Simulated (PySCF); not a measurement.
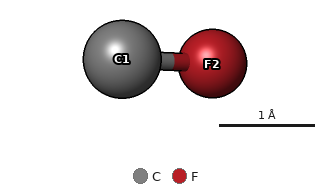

Figure 1. The structure (ball-and-stick view, seen at a tilt; atoms are numbered from 1 in the order of the input). Bond lengths as drawn: C–F 1.15 Å.

**Run report: CF (charge +1), single-point calculation**

The run: single-point calculation of CF, charge +1, SMILES [C+]F. Method and program: wB97M-V/def2-TZVPP, RKS (PySCF 2.14.0).

The geometry was optimised with PBE0-D4/def2-TZVP.

### Input (run.py)
```python
from pyscf import gto, dft

molecule = gto.M(
    atom='mol.xyz',
    basis='def2-tzvpp',
    verbose=3,
    charge=1,
    max_memory=1860,
)

ks = dft.RKS(molecule)
ks.xc = 'wb97m-v'
ks.conv_tol = 1e-10
ks.grids.level = 5
ks.nlcgrids.level = 1
ks.kernel()
if not ks.converged:
    ks = ks.newton().run(ks.mo_coeff, ks.mo_occ)

energy = ks.e_tot
print('E(%s) = %.9f' % ('WB97M-V', energy))
```

### File mol.xyz
```
2

C      0.473245    -0.114194     0.237489
F     -0.499962     0.154149    -0.319349
```

Command:
```bash
OMP_NUM_THREADS=1 python run.py
```

### Output
```
converged SCF energy = -137.473797068166
E(WB97M-V) = -137.473797068
```

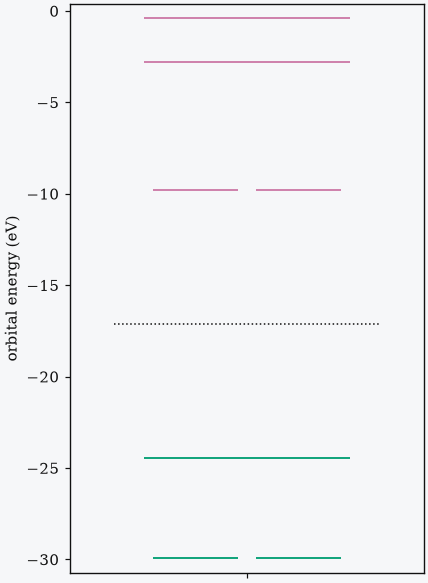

Figure 2. Orbital energies near the frontier; the dotted line parts filled from empty levels, and levels within 0.02 eV of each other stand side by side. Highest filled −24.44 eV, lowest empty −9.82 eV, 14.62 eV apart.

### Summary

| quantity | value |
| --- | --- |
| outcome | converged |
| total energy | −137.473797 hartree |
| basis functions | 62 |
| HOMO | −24.44 eV |
| LUMO | −9.82 eV |
| hardware | 1 thread of Arm Neoverse V1, 24 GiB of memory available, shared host |
| wall time | 11 s |
| peak memory | 0.32 GiB |

### Remarks

Further notes kept with the run: dipole of an ion depends on the origin.
